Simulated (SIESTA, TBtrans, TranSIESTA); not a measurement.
# Transport through C2 in line between two Rh chains (relaxed at zero bias, lead layers held), part 2 of 5

How does C2 in line between two Rh chains (relaxed at zero bias, lead layers held) carry current as the voltage rises? The current runs along the third cell vector; the first and last atoms are layers of the leads.

SIESTA 5.4.2, TranSIESTA 5.4.2 and TBtrans 5.4.2; PBE, numerical atomic orbitals (DZP), PseudoDojo norm-conserving files converted to PSML; Green functions with half-infinite leads (the session's first sound run).

So far. Step 2 (Relaxation with the leads held): The path lists 7 of the run's 8 geometries; the energy of the last one is missing from the table. From the first geometry to the last the energy changes by -0.412 eV. Step 3 (One principal layer of the lead): SIESTA lists orbital radii in bohr. The longest on the lead's atoms, 7.30 bohr, is 3.86 Å, so two such orbitals overlap up to 7.72 Å; the nearest atoms of layers two apart are 11.50 Å apart.

## 4. Self-consistent junction, 0 V, case first run

This step: PBE, numerical atomic orbitals (DZP), PseudoDojo norm-conserving files converted to PSML; open system by non-equilibrium Green functions (TranSIESTA 5.4.2).

System of this step: C2 in line between two Rh chains as built, then relaxed. The cell holds 14 atoms: 12 Rh and 2 C. Cell: a = 9.000 Å, b = 9.000 Å, c = 30.071 Å, α = 90.0°, β = 90.0°, γ = 90.0°. Regions: left electrode layer, 4 atoms (4 Rh); scattering region, 6 atoms (4 Rh and 2 C); right electrode layer, 4 atoms (4 Rh). Vacuum lies along a and b. The structure's axis is c.

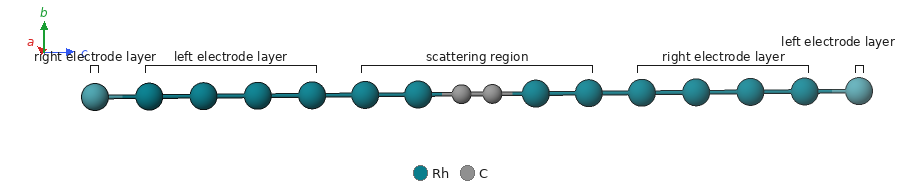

The cell of this step (rhodium blue, carbon grey). Some periodic images of atoms are drawn too.

The scattering region is made self-consistent with the leads attached; the density comes from a contour in the complex plane, and the charge is free to flow in or out.

DEV.fdf

```
SystemLabel DEV
NumberOfAtoms 14
NumberOfSpecies 2
%block ChemicalSpeciesLabel
  1 45 Rh
  2 6 C
%endblock ChemicalSpeciesLabel
LatticeConstant 1.0 Ang
%block LatticeVectors
  9.000000 0.000000 0.000000
  0.000000 9.000000 0.000000
  0.000000 0.000000 30.071400
%endblock LatticeVectors
AtomicCoordinatesFormat Ang
%block AtomicCoordinatesAndAtomicSpecies
  4.500000 4.500000 1.150000 1
  4.500000 4.500000 3.450000 1
  4.500000 4.500000 5.750000 1
  4.500000 4.500000 8.050000 1
  4.500000 4.500000 10.298060 1
  4.500000 4.500000 12.543693 1
  4.500000 4.500000 14.380955 2
  4.500000 4.500000 15.690444 2
  4.500000 4.500000 17.527709 1
  4.500000 4.500000 19.773348 1
  4.500000 4.500000 22.021400 1
  4.500000 4.500000 24.321400 1
  4.500000 4.500000 26.621400 1
  4.500000 4.500000 28.921400 1
%endblock AtomicCoordinatesAndAtomicSpecies
XC.Functional GGA
XC.Authors PBE
PAO.BasisSize DZP
PAO.EnergyShift 0.01 Ry
PAO.SplitNorm 0.15
Mesh.Cutoff 300 Ry
ElectronicTemperature 300 K
Spin non-polarized
MaxSCFIterations 200
SCF.MustConverge true
SCF.DM.Tolerance 0.002
SCF.H.Tolerance 0.03 eV
TS.SCF.DM.Tolerance 0.0001
TS.SCF.H.Tolerance 2.205e-04 Ry
SCF.Mixer.Method Pulay
SCF.Mixer.Weight 0.1
SCF.Mixer.History 10
WriteMullikenPop 1
%block kgrid.MonkhorstPack
  1 0 0 0.0
  0 1 0 0.0
  0 0 5 0.0
%endblock kgrid.MonkhorstPack
%block TS.Elecs
  Left
  Right
%endblock TS.Elecs
%block TS.Elec.Left
  HS ELEC.TSHS
  chemical-potential Left
  semi-inf-direction -A3
  electrode-position 1
  bulk true
  Eta 0.0001 eV
  Out-of-core true
  tbt.Out-of-core false
%endblock TS.Elec.Left
%block TS.Elec.Right
  HS ELEC.TSHS
  chemical-potential Right
  semi-inf-direction +A3
  electrode-position end -1
  bulk true
  Eta 0.0001 eV
  Out-of-core true
  tbt.Out-of-core false
%endblock TS.Elec.Right
%block TS.ChemPots
  Left
  Right
%endblock TS.ChemPots
%block TS.ChemPot.Left
  mu V/2
  contour.eq
    begin
      C-Left
      T-Left
    end
%endblock TS.ChemPot.Left
%block TS.Contour.C-Left
  part circle
  from -100.0 eV + V/2 to -10 kT + V/2
  points 40
  method g-legendre
%endblock TS.Contour.C-Left
%block TS.Contour.T-Left
  part tail
  from prev to inf
  points 10
  method g-fermi
%endblock TS.Contour.T-Left
%block TS.ChemPot.Right
  mu -V/2
  contour.eq
    begin
      C-Right
      T-Right
    end
%endblock TS.ChemPot.Right
%block TS.Contour.C-Right
  part circle
  from -100.0 eV - V/2 to -10 kT - V/2
  points 40
  method g-legendre
%endblock TS.Contour.C-Right
%block TS.Contour.T-Right
  part tail
  from prev to inf
  points 10
  method g-fermi
%endblock TS.Contour.T-Right
TS.Elecs.Neglect.Principal true
TS.Contours.Eq.Pole 2.5 eV
%block TS.Contours.nEq
  neq
%endblock TS.Contours.nEq
%block TS.Contour.nEq.neq
  part line
  from -|V|/2 - 5 kT to |V|/2 + 5 kT
  delta 0.02 eV
  method mid-rule
%endblock TS.Contour.nEq.neq
SaveElectrostaticPotential true
DM.UseSaveDM true
SolutionMethod transiesta
TS.Voltage 0 eV
TS.SCF.dQ.Converge false
TS.Contours.nEq.Eta 0.005 eV
```

Launch:

```console
> OMP_NUM_THREADS=1 mpirun -n 4 siesta DEV.fdf > main.scf0.out
```

The log of the run:

```text
[set-up: chosen lines alone; mixer, timer, moment and ruler lines and repeats of a warning are left out throughout]
                           *  WELCOME TO SIESTA  *
reinit: Reading from file DEV.fdf
reinit: System Label: DEV
Semicore shell(s) with  8 electrons included in the valence for Rh
# WARNING: This information might be incomplete!
siesta: System type = chain
initatomlists: Number of atoms, orbitals, and projectors:     14   254   232
redata: Spin configuration                          = none
redata: Mesh Cutoff                                 =   300.0000 Ry
redata: Max. number of SCF Iter                     =      200
Total number of electrons:   212.000000
siesta: k-grid: Number of k-points = 3
ts: Voltage                                         =    0.0000 Volts
ts: Electronic temperature                          =  300.000000 K
ts: Solution method                                 =    BTD
ts:           >> Electrodes <<
ts: >> Left
ts:   Semi-infinite direction for electrode         = negative wrt. E3
ts:   Chemical shift                                =    0.000000 eV
ts:   Electronic temperature                        =  300.000000 K
ts:   Bulk H, S in electrode region                 =    T
ts: >> Right
ts:   Semi-infinite direction for electrode         = positive wrt. E3
ts:   Chemical shift                                =    0.000000 eV
ts:   Electronic temperature                        =  300.000000 K
ts:   Bulk H, S in electrode region                 =    T
ts:            >> Residual contour <<
ts:    Number of poles                              =   16
ts:          >> Equilibrium contour <<
 Left principal cell is perfect!
 Right principal cell is perfect!
Attempting to read DM, EDM from TSDE file... Failed...
Attempting to read DM from file... Failed...
transiesta: Initialization run using siesta
InitMesh: MESH = 96 x 96 x 320 = 2949120
InitMesh: Mesh cutoff (required, used) =   300.000   312.964 Ry
[...]
iscf     Eharris(eV)        E_KS(eV)     FreeEng(eV)     dDmax    Ef(eV) dHmax(eV)
   scf:    1   -38134.324904   -38428.899062   -38429.047350  1.315550 -1.973762 49.313906
   scf:    2   -35541.220347   -37635.572307   -37635.626896  2.533487 -1.858802188.629490
   scf:    3   -38822.129060   -38476.012708   -38476.212364  1.428547 -2.992921 54.357055
   scf:    4   -37978.551539   -38408.420451   -38408.548572  1.282338 -3.587878 38.856722
   scf:    5   -38524.402035   -38525.788067   -38525.874237  0.956168 -4.096431 26.559574
   scf:    6   -38557.713355   -38549.160905   -38549.307285  0.244289 -4.093065 12.699932
   scf:    7   -38533.049602   -38545.211866   -38545.326246  0.158571 -4.240789 16.521396
   scf:    8   -38504.225569   -38540.027056   -38540.133537  0.373215 -4.304471 24.318035
   scf:    9   -38470.902303   -38537.219242   -38537.356568  0.408086 -4.339575 29.362324
   scf:   10   -38294.181171   -38461.810051   -38461.868626  0.813934 -4.319698 64.361574
   scf:   11   -38421.141562   -38468.108712   -38468.262755  0.562433 -4.367498 55.718006
   scf:   12   -38552.434259   -38553.320304   -38553.475706  0.509362 -4.546626 14.469040
   scf:   13   -38554.837003   -38554.864101   -38555.021157  0.076606 -4.629258  9.604442
   scf:   14   -38559.050873   -38558.502047   -38558.659974  0.115078 -4.674448  6.821871
   scf:   15   -38559.585144   -38559.207201   -38559.367147  0.032925 -4.671996  4.568979
   scf:   16   -38560.690169   -38560.531284   -38560.700349  0.049609 -4.661172  3.259242
   scf:   17   -38560.658210   -38560.669175   -38560.834807  0.027241 -4.640921  2.105025
   scf:   18   -38560.380977   -38560.766986   -38560.944835  0.057376 -4.668100  1.443524
   scf:   19   -38560.825499   -38560.855439   -38561.032249  0.026021 -4.654137  0.819284
   scf:   20   -38560.878385   -38560.878808   -38561.055432  0.007636 -4.645756  0.558905
   scf:   21   -38560.878672   -38560.888823   -38561.066796  0.006974 -4.639801  0.385252
   scf:   22   -38560.881476   -38560.890116   -38561.069172  0.006648 -4.634807  0.429908
   scf:   23   -38560.896899   -38560.897633   -38561.080082  0.014471 -4.617545  0.150649
   scf:   24   -38560.891926   -38560.896457   -38561.080749  0.006507 -4.605168  0.247772
[... further lines left out ...]
ts-q:    75.250    67.190     0.666    67.190     0.666 -0.221E+00
ts-scf:    5   -48597.563842   -48602.303618   -48602.303618  0.084944 -4.596487  2.767467
ts-q:    75.623    67.190     0.666    67.190     0.666  0.152E+00
ts-scf:    6   -48605.401296   -48604.134520   -48604.134520  0.056586 -4.596487  1.319288
ts-q:    75.536    67.190     0.669    67.190     0.669  0.712E-01
ts-scf:    7   -48602.662481   -48603.398320   -48603.398320  0.008671 -4.596487  0.838128
ts-q:    75.276    67.190     0.687    67.190     0.686 -0.154E+00
ts-scf:    8   -48601.818627   -48602.738247   -48602.738247  0.037872 -4.596487  2.030971
ts-q:    75.391    67.190     0.687    67.190     0.687 -0.385E-01
ts-scf:    9   -48603.941434   -48603.358069   -48603.358069  0.018811 -4.596487  0.677752
ts-q:    75.457    67.190     0.687    67.190     0.687  0.282E-01
ts-scf:   10   -48604.033341   -48603.707999   -48603.707999  0.012648 -4.596487  0.247854
ts-q:    75.394    67.190     0.690    67.190     0.690 -0.285E-01
ts-scf:   11   -48603.626804   -48603.672515   -48603.672515  0.008920 -4.596487  0.353026
ts-q:    75.457    67.190     0.690    67.190     0.689  0.327E-01
ts-scf:   12   -48604.148112   -48603.918555   -48603.918555  0.008367 -4.596487  0.278879
ts-q:    75.429    67.190     0.690    67.190     0.690  0.591E-02
ts-scf:   13   -48603.710323   -48603.814836   -48603.814836  0.003683 -4.596487  0.014582
ts-q:    75.427    67.190     0.690    67.190     0.690  0.377E-02
ts-scf:   14   -48603.779297   -48603.797033   -48603.797033  0.000451 -4.596487  0.027204
ts-q:    75.429    67.190     0.690    67.190     0.690  0.597E-02
ts-scf:   15   -48603.800173   -48603.798665   -48603.798665  0.000474 -4.596487  0.002009
ts-q:    75.429    67.190     0.690    67.190     0.690  0.590E-02
ts-scf:   16   -48603.796928   -48603.797795   -48603.797795  0.000016 -4.596487  0.001929
SCF Convergence by DM+H criterion
max |DM_out - DM_in|         :     0.0000163480
max |H_out - H_in|      (eV) :     0.0019288362
     Q(TS) - Q(dev)          :     0.0059048348
SCF cycle converged after 16 iterations
[...]
siesta: E_KS(eV) =           -38560.8094
[...]
Max    3.029838    constrained
[...]
Max    3.029838    constrained
[...]
transiesta: Charge distribution, target =    212.00000
Total charge                  [Q]  :    212.00590
Device                        [D]  :     75.42883
Left                          [E1] :    67.19030
Left                 / device [C1] :     0.69011
Right                         [E2] :    67.18966
Right                / device [C2] :     0.69012
Other                         [O]  :      0.81688
Excess charge                [dQ]  :  5.90483E-03
[...]
siesta: Final energy (eV):
siesta:  Band Struct. =   -6351.011043
siesta:       Kinetic =   12995.024451
siesta:       Hartree =   30624.153289
siesta:         Edftu =       0.000000
siesta:       Eso     =       0.000000
siesta:    Ext. field =       0.000000
siesta:         Exch. =   -5910.578787
siesta:         Corr. =    -361.442928
siesta:     Bulk bias =       0.000000
siesta:   Exch.-corr. =   -6272.021714
siesta:  Ion-electron =  -75377.170289
siesta:       Ion-ion =    -530.795136
siesta:       Ekinion =       0.000000
siesta: D3 dispersion =       0.000000
siesta:         Total =  -38560.809400
ts:         E-dN  =       0.000000
ts:     Band Stru =   -2191.945901
ts:       Kinetic =    4475.861250
ts:      Ion-elec =  -76900.995483
ts:         Total =  -48603.797795
siesta:         Fermi =      -4.596487
siesta: Atomic forces (eV/Ang):
siesta:      1    0.000000    0.000000   -0.430899
siesta:      2   -0.000000   -0.000000    0.193529
siesta:      3   -0.000000   -0.000000    0.016988
siesta:      4   -0.000000    0.000000    2.010096
siesta:      5   -0.000000   -0.000000   -3.029838
siesta:      6    0.000000    0.000000    0.004613
siesta:      7    0.000000   -0.000000   -0.063595
siesta:      8   -0.000000   -0.000000    0.063434
siesta:      9   -0.000000   -0.000000   -0.004830
siesta:     10    0.000000   -0.000000    3.029473
siesta:     11    0.000000   -0.000000   -2.011144
siesta:     12   -0.000000    0.000000   -0.014470
siesta:     13    0.000000    0.000000   -0.190335
siesta:     14   -0.000000   -0.000000    0.426996
siesta: ----------------------------------------
siesta:    Tot   -0.000000   -0.000000    0.000016
[...]
WARNING: BASIS_ENTHALPY and BASIS_HARRIS_ENTHALPY files are deprecated. They will be removed in future releases.
[...]
Mulliken Atomic Populations:
Atom #   charge [q] valence [e]  Species
     1     0.002560   16.997440  Rh
     2    -0.011590   17.011590  Rh
     3     0.024761   16.975239  Rh
     4     0.040471   16.959529  Rh
     5    -0.070602   17.070602  Rh
     6     0.072284   16.927716  Rh
     7    -0.061113    4.061113  C
     8    -0.061120    4.061120  C
     9     0.072260   16.927740  Rh
    10    -0.070652   17.070652  Rh
    11     0.040595   16.959405  Rh
    12     0.024121   16.975879  Rh
    13    -0.011034   17.011034  Rh
    14     0.003156   16.996844  Rh
--------------------
 Total    -0.005905
[...]
dhscf: Vacuum level (max, mean) =    0.552676    0.160173 eV
[...]
Job completed
Job completed
```

Run time: 54 s. Hardware: 4 MPI ranks of Intel Xeon Platinum 8559C (Emerald Rapids), shared host; peak memory 1.1 GiB.

Numbers from this step:

```yaml
orbitals: 254
excess_charge_of_the_open_region: 0.0059 e
```

The open region is not held to a fixed charge; it ends 0.0059 electron over neutrality, which is small.

## 5. T(E) at 0 V, case first run

This step: PBE, numerical atomic orbitals (DZP), PseudoDojo norm-conserving files converted to PSML; open system by non-equilibrium Green functions (TBtrans 5.4.2).

With the Hamiltonian fixed, the transmission follows on an energy grid along the real axis; no further self-consistency is needed.

TBT.fdf

```
TS.Voltage 0 eV
%block TBT.k
  1 0 0 0.0
  0 1 0 0.0
  0 0 1 0.0
%endblock TBT.k
%block TBT.Contour.line
  from -2.0125 eV to 2.0125 eV
  delta 0.025 eV
  method mid-rule
%endblock TBT.Contour.line
TBT.T.Bulk true
TBT.DOS.Gf true
TBT.T.Eig 3
TBT.Elecs.Eta 0.0001 eV
TBT.DOS.A true
TBT.Current.Orb true
%include DEV.fdf
```

Launch:

```console
> OMP_NUM_THREADS=1 mpirun -n 4 tbtrans TBT.fdf > main.tbt0.out
```

The log of the run:

```text
[set-up: chosen lines alone; mixer, timer, moment and ruler lines and repeats of a warning are left out throughout]
                           *  WELCOME TO TBtrans  *
reinit: Reading from file TBT.fdf
reinit: System Label: DEV
tbt: Number of transport k-points = 1
tbt: Electronic temperature (reference)             =  300.0000 K
tbt: No applied bias
tbt:           >> Electrodes <<
tbt: >> Left
tbt:   Chemical shift                               =    0.000000 eV
tbt:   Electronic temperature                       =  300.000000 K
tbt:   Electrode self-energy imaginary Eta          =  0.1000E-03 eV
tbt: >> Right
tbt:   Chemical shift                               =    0.000000 eV
tbt:   Electronic temperature                       =  300.000000 K
tbt:   Electrode self-energy imaginary Eta          =  0.1000E-03 eV
ts:              >> TBtrans contour <<
 Left principal cell is perfect!
 Right principal cell is perfect!
Region (6): [A]-device
  [ 5 -- 10 ]
  [ 1 -- 4 ]
  [ 5 -- 8 ]
  [ 11 -- 14 ]
  [ 7 -- 10 ]
Region (2): [TRI] device region
tbt: [memory] sum of electrode and sparse: 1.233 MB
tbt: Estimated file size of DEV.TBT.nc: 5.100 MB
[...]
Currents (ensure entire Fermi function window):
Left -> Right, V [V] / I [A]:  0.00000     V /  0.00000     A
Left -> Right, V [V] / P [W]:  0.00000     V /  0.00000     W
```

Elapsed: 3 s, on 4 MPI ranks; peak memory 0.19 GiB.

This step gave:

```
transmission at the Fermi level : 2.302
open channels of the lead       : 5.987
conductance                     : 2.302 G₀
thermopower                     : 0.5294 μV/K
```

One spin. Transmission against energy, zero at the Fermi level:

```
energy (eV)  transmission
     -2.000          2.19
     -1.800          2.19
     -1.600          2.19
     -1.400          2.20
     -1.200          2.21
     -1.000          2.23
     -0.800          2.27
     -0.600          2.31
     -0.400          2.33
     -0.200          2.33
      0.000          2.30
      0.200          2.27
      0.400          2.25
      0.600          2.26
      0.800          2.37
      0.900          3.00
      1.000          2.34
      1.200         0.130
      1.400        0.0797
      1.600        0.0591
      1.800        0.0487
      2.000        0.0428
```

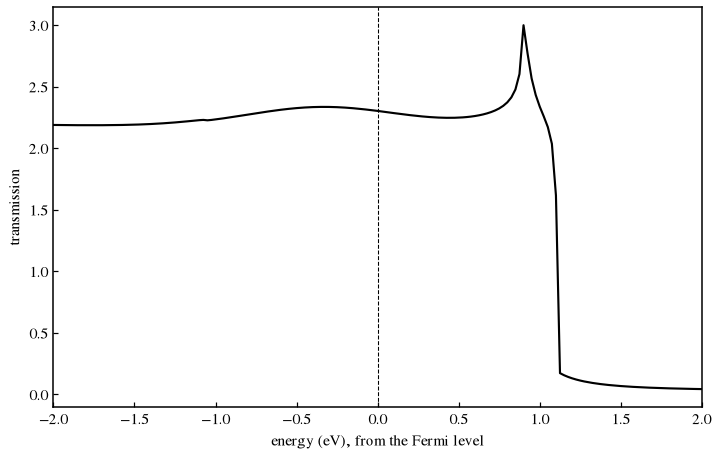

Transmission, plotted against energy.

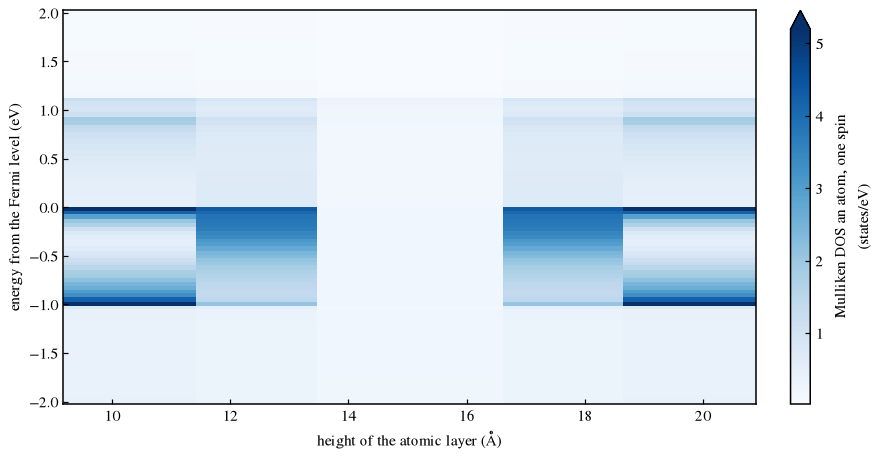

Mulliken DOS an atom, one spin over height of the atomic layer and energy from the Fermi level.

One spin. Table of open channels of the lead by energy, zero at the Fermi level:

```
energy (eV)  open channels of the lead
     -2.000                       3.00
     -1.500                       3.00
     -1.000                       5.98
     -0.500                       6.00
      0.000                       5.99
      0.500                       4.00
      1.000                       3.00
      1.500                      1.000
      2.000                      1.000
```

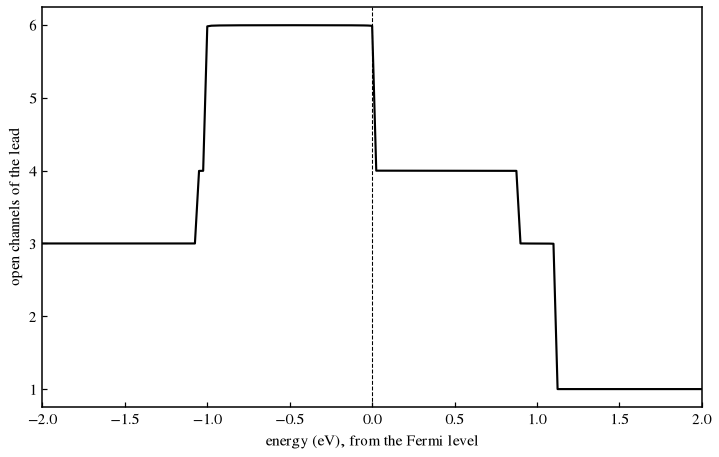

Open channels of the lead against energy.

The density of states, device has structure finer than the step of the table below, so its rows give means over 0.25 eV, whole bins alone (the curve runs from -2 to 2 eV). Peaks (eV: height): -1.000: 20.2, 0.000: 24.0, 0.900: 6.44.

One spin; device region. Density of states, device against energy, zero at the Fermi level; means over each step:

```csv
energy (eV),"density of states, device (states/eV)"
-1.75,1.85
-1.50,1.83
-1.25,1.88
-1.00,8.13
-0.75,7.92
-0.50,6.99
-0.25,9.63
0.00,10.8
0.25,2.81
0.50,3.15
0.75,4.22
1.00,4.28
1.25,0.542
1.50,0.364
1.75,0.312
```

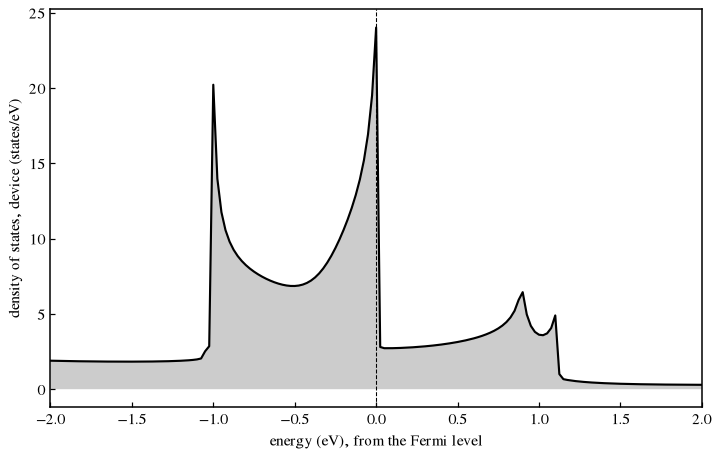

Density of states, device, plotted against energy.

Eigenchannel transmission against energy, zero at the Fermi level:

```
energy (eV)  channel 1  channel 2  channel 3
     -2.000      1.000      1.000      0.189
     -1.800      0.999      0.999      0.188
     -1.600      0.998      0.998      0.192
     -1.400      0.997      0.997      0.202
     -1.200      0.997      0.997      0.220
     -1.000      0.999      0.999      0.236
     -0.800      1.000      1.000      0.273
     -0.600      0.999      0.999      0.313
     -0.400      0.994      0.994      0.344
     -0.200      0.986      0.986      0.357
      0.000      0.977      0.977      0.349
      0.200      0.969      0.969      0.329
      0.400      0.968      0.968      0.310
      0.600      0.977      0.977      0.308
      0.800      0.993      0.993      0.387
      1.000      0.992      0.992      0.354
      1.200      0.130     1.5e-7     1.5e-7
      1.400     0.0797     3.6e-9     3.6e-9
      1.600     0.0591    6.8e-10    6.8e-10
      1.800     0.0487    2.6e-10    2.6e-10
      2.000     0.0428    1.5e-10    1.5e-10
```

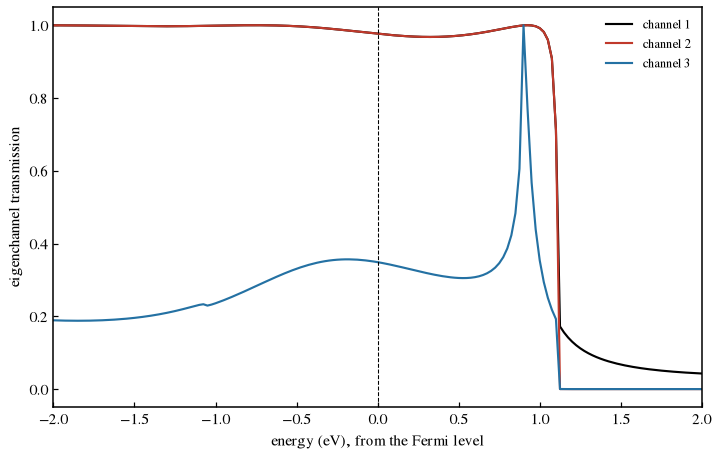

Eigenchannel transmission, plotted against energy.

The conductance is 2.30 G0. By hand: With G0 = 2e²/h = 77.48 µS, G = 2.30 × 77.48 µS = 178 µS, a resistance of 5.61 kΩ.

(Part 2 of 5 ends here.)

[Logs are printed without paths, hosts, clocks, repeated set-up lines and the standing remarks that a program may print on its own settings, such as how far it seeks lower states.]

[Hosts, paths, dates, database ids (printed as entryN), source tags and the programs' standing remarks are cut or masked in the printed files.]

[The hand estimate by Mott's formula is printed only where it lies within 25 % of the full integral.]
